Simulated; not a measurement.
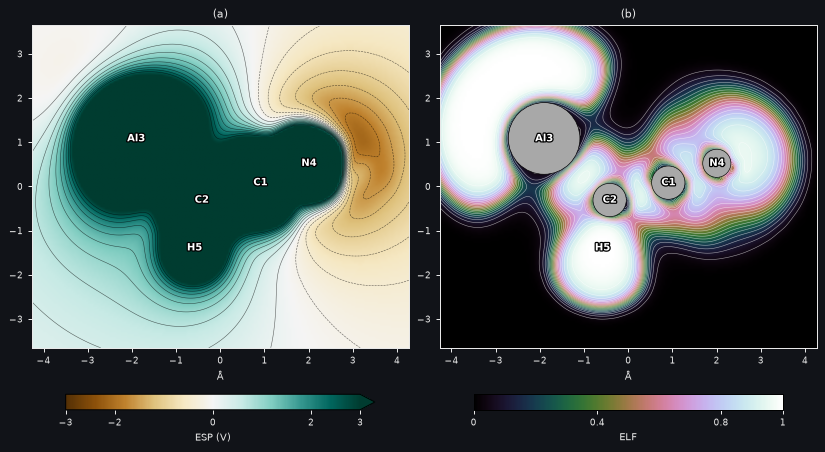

The picture shows: C2HAlN (SMILES N#C[CH][Al]) (doublet). (a) molecular electrostatic potential; (b) ELF on the molecular plane. Grey discs cover the atomic cores in the ELF map.

Geometry: B3LYP/6-31G*.

Theory: isolated molecule in a Gaussian basis; Kohn-Sham density functional theory, functional PBE0.

```xyz
5

C    -3.4083   -1.0359   -0.3436
C    -2.1760   -0.6830   -0.8666
Al   -0.5185   -1.7718   -0.4113
N    -4.4101   -1.4182    0.1530
H    -2.1827    0.1963   -1.5168
```

Describe what can be read from this map.

Atoms in the plane: C, Al, N and H.
C–N (1.18 Å): the ELF peaks at about 0.85 between the atoms: a multiple bond.
C–C (1.38 Å): the ELF peaks at about 0.95 between the atoms; localised, covalent bonding.
C–Al (2.03 Å): the ELF peaks at about 0.95 between the atoms: a shared but strongly polarised pair.
C–H (1.09 Å): the ELF climbs to about 1 towards the hydrogen, as it does in any bond to H (a covalent bond by its length).
The ELF also peaks beside N4, away from the bonds: non-bonding electrons, paired or unpaired.
Outside the dense part of the molecule the potential is most negative (−2.1 V) near N4.

Time and hardware: the run behind this (5 atoms in its input) needed 24 s on one thread of Intel Xeon at 2.5 GHz (Skylake/Cascade Lake). Command: `dft run input.yaml --threads 1 --pin off --max-ram 2610MiB --events-out events.jsonl --progress --plain --runs-dir runs`. The host was shared, and the program was a development build.
